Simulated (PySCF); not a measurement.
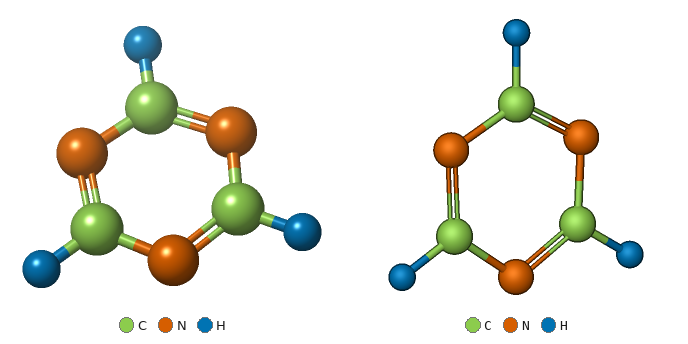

Figure made from data computed with PySCF.

Two views of one molecule.

Give the formula.

Answer. C3H3N3, 9 atoms: 3 carbon, 3 hydrogen and 3 nitrogen.

Which point group does it belong to?

Answer. D3h.

Time and hardware: the PBE0-D3(BJ)/def2-SVP geometry optimisation behind this took 20 s of wall time on one thread of Intel Xeon 6975P-C. Shared host.
